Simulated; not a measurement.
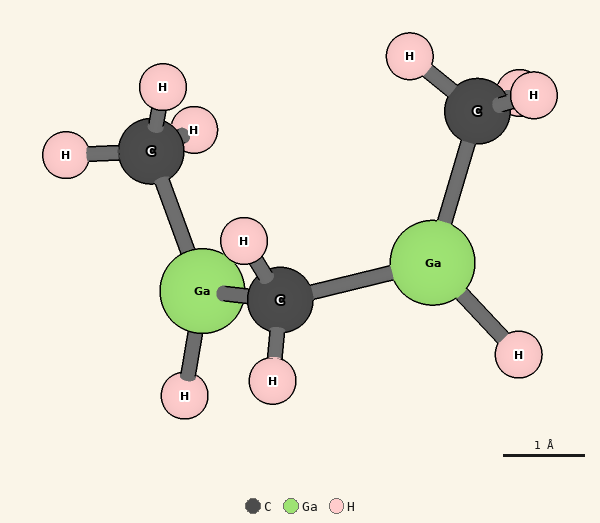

*The structure (ball-and-stick view, seen at a tilt). Sticks mark near contacts.*

Bond lengths as drawn: C–Ga 1.96 to 1.97 Å, C–H 1.09 to 1.10 Å and Ga–H 1.58 Å.

# Single-point calculation of C$_{3}$H$_{10}$Ga$_{2}$

- system: C$_{3}$H$_{10}$Ga$_{2}$
- method: RKS TPSS/STO-3G

The geometry comes from this level: PBE0-D4/def2-TZVP.

## Input
```yaml
crystal:
  periodic: [false, false, false]
  atoms:
    - {symbol: C, position_ang: [-2.440275, -0.003117, -0.656535]}
    - {symbol: Ga, position_ang: [-0.990124, -1.323237, -0.850390]}
    - {symbol: C, position_ang: [0.454441, -1.401507, 0.474919]}
    - {symbol: Ga, position_ang: [1.846231, -0.051105, 0.176953]}
    - {symbol: C, position_ang: [1.580796, 1.799372, 0.800335]}
    - {symbol: H, position_ang: [-2.390699, 0.723166, -1.473719]}
    - {symbol: H, position_ang: [-2.384169, 0.540246, 0.287824]}
    - {symbol: H, position_ang: [-3.417976, -0.486862, -0.725127]}
    - {symbol: H, position_ang: [-0.958000, -2.286687, -2.098618]}
    - {symbol: H, position_ang: [0.903618, -2.396856, 0.468221]}
    - {symbol: H, position_ang: [0.004567, -1.186103, 1.450181]}
    - {symbol: H, position_ang: [3.159901, -0.442426, -0.603160]}
    - {symbol: H, position_ang: [1.631436, 2.492464, -0.044535]}
    - {symbol: H, position_ang: [2.378399, 2.087395, 1.490852]}
    - {symbol: H, position_ang: [0.621852, 1.935268, 1.302790]}
basis:
  gaussian: {orbitals: STO-3G, point_charges: [{charge: -1.00, position_ang: [5.964, -0.732, 0.448]}]}
hamiltonian: {xc: {name: TPSS}}
```

Machine: 4 threads of Intel Xeon, 15 GiB of memory available, shared host.

Launch command:
```bash
dft run in.yaml --threads 4 --pin off --events-out ev --progress --plain --max-ram 10444MiB
```

## The program's output
```
Error: YAML parse error: error: line 21 column 19: hamiltonian.xc: no functional is named "TPSS"; the names, which are not case-sensitive, are SVWN5, SPW92, PBE, PBE0, PBEsol, revPBE, revPBE0, RPBE, rPW86-PBE, HSE06, wPBEh, LC-wPBE, HISS, HF, BLYP, B3LYP, B3LYP5, BHLYP, CAM-B3LYP, r2SCAN, r2SCANh, r2SCAN0, r2SCAN50, B97, wB97, wB97X, wB97X-V, B97M-V, wB97M-V, B2PLYP, B2GP-PLYP, PBE0-DH, PBE-QIDH
  --> <input>:21:19
   |
19 | basis:
20 |   gaussian: {orbitals: STO-3G, point_charges: [{charge: -1.00, position_ang: [5.964…
21 | hamiltonian: {xc: {name: TPSS}}
   |                   ^ hamiltonian.xc: no functional is named "TPSS"; the names, which are not case-sensitive, are SVWN5, SPW92, PBE, PBE0, PBEsol, revPBE, revPBE0, RPBE, rPW86-PBE, HSE06, wPBEh, LC-wPBE, HISS, HF, BLYP, B3LYP, B3LYP5, BHLYP, CAM-B3LYP, r2SCAN, r2SCANh, r2SCAN0, r2SCAN50, B97, wB97, wB97X, wB97X-V, B97M-V, wB97M-V, B2PLYP, B2GP-PLYP, PBE0-DH, PBE-QIDH
```

## Outcome

| quantity | value |
| --- | --- |
| outcome | refused by the program |

This input holds a deliberate fault: method. The program refused the input: “YAML parse error: error: line 21 column 19: hamiltonian.xc: no functional is named "TPSS" …”

Run time: the run behind this (15 atoms in its input) lasted 0.05 s of wall time on 4 threads of Intel Xeon Platinum 8488C. The machine was shared with other jobs. The program was a development build.
